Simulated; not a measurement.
# Amorphous 79HfO₂-21Al₂O₃ (mol %): density of states

Amorphous 79HfO₂-21Al₂O₃ (mol %). The cell has 82 atoms. It was melted and quenched with a classical force field, with Zr in place of Hf, then relaxed with the functional used here. A PBE calculation by the program (a plane-wave cutoff of 420 eV and the Γ point alone). The curves show what each element contributes.

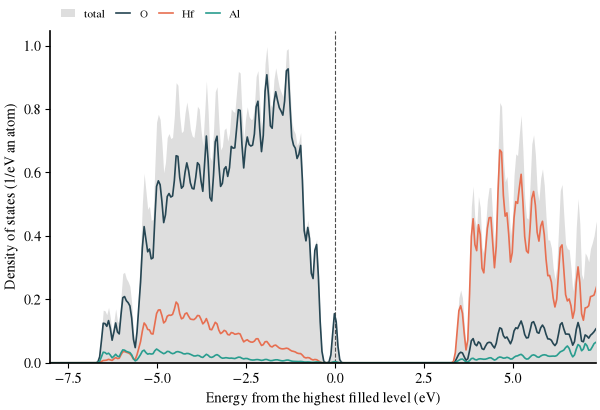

The gap between the highest filled and the lowest empty level is 3.5 eV. Only the Γ point was run; other k-points may narrow this a little. The uppermost 1.5 eV of filled states are almost all O p. In the first eV above the gap, Hf d has the largest share (about 75 %). Gaps from PBE are as a rule too small. Spin–orbit coupling is left out. This cell is one sample of the disorder; single levels at the edges of the gap, and with them its width, differ from sample to sample.

Measured cost: 53 s on 4 threads of Arm Neoverse N1, shared host (SCF and DOS, PBE, Hf19Al10O53, 82 atoms, k-mesh 1×1×1, cutoff 420 eV).
